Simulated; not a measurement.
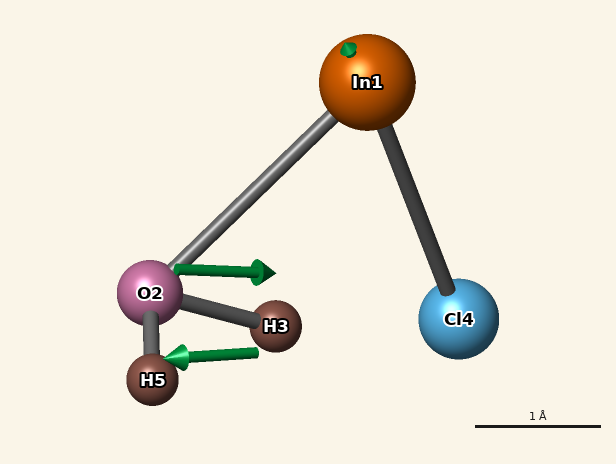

Arrows show the forces on the atoms, 0.3 Å of arrow for 1 eV/Å; forces under a tenth of the largest aren't drawn. Level of theory: PBE0-D4/def2-SVP.

Q: On which atom is the force largest, and how large is it?

A: On O2: 3.11 eV/Å.

Q: Along which bond is the force strongest?

A: O2–H3, now 1.270 Å: the forces pull its atoms together, so a first step downhill shortens it.

List the force components in the frame of the picture (x right, y up, z towards the viewer), in eV/Å.

```json
{"atom": "In1", "Fx": "−0.17", "Fy": "0.30", "Fz": "0.30"}
{"atom": "O2", "Fx": "2.66", "Fy": "−0.11", "Fz": "−1.59"}
{"atom": "H3", "Fx": "−2.50", "Fy": "−0.17", "Fz": "1.28"}
{"atom": "Cl4", "Fx": "−0.01", "Fy": "0.00", "Fz": "0.00"}
{"atom": "H5", "Fx": "0.02", "Fy": "−0.03", "Fz": "0.01"}
```

The PBE0-D4/def2-SVP run behind this (5 atoms in its input) took 43 s of wall time on 2 threads of Intel Xeon Platinum 8259CL. The host was shared, so the time is rough. The program was a development build.
